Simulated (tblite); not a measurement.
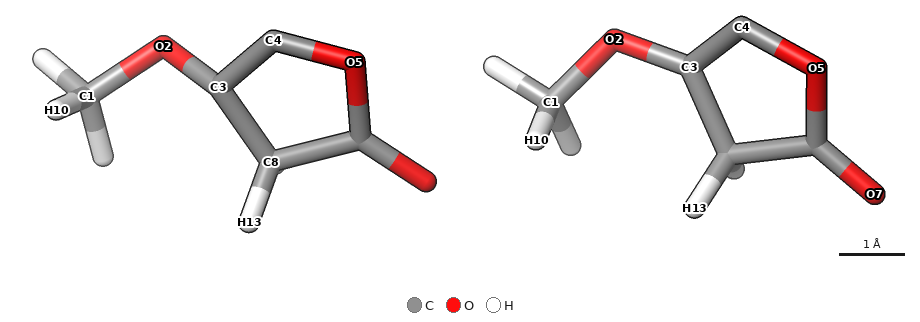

Two geometries of C₅H₅O₃ (multiplicity 2), drawn at one scale. One is the start of a relaxation, the other its converged end. The picture is a stick view, seen from a free direction.

Computed with tblite, GFN2-xTB geometry optimisation, gas phase. 

Question: Which of the two is the end point?

Answer: The right one is the relaxed one. After 84 geometry steps the energy has fallen by 0.845 eV. The atom that moves furthest after the best rigid fit is an H atom (0.56 Å). By element the largest moves are H 0.56 Å, C 0.45 Å, O 0.32 Å. Some distances before and after: C–C 1.303 → 1.344 Å, C–C 1.560 → 1.522 Å, C–O 1.314 → 1.350 Å, C–O 1.387 → 1.359 Å. Among the angles between lasting bonds that change: O–C–C 117.7° → 128.3°, C–C–O 122.1° → 113.0°, C–O–C 110.8° → 117.4°.

Time and hardware: the GFN2-xTB geometry optimisation behind this (13 atoms in its input) needed 0.45 s of wall time on one thread of Arm Neoverse V1, with a peak memory of 0.23 GiB. The host was shared with other jobs, which can slow a run.
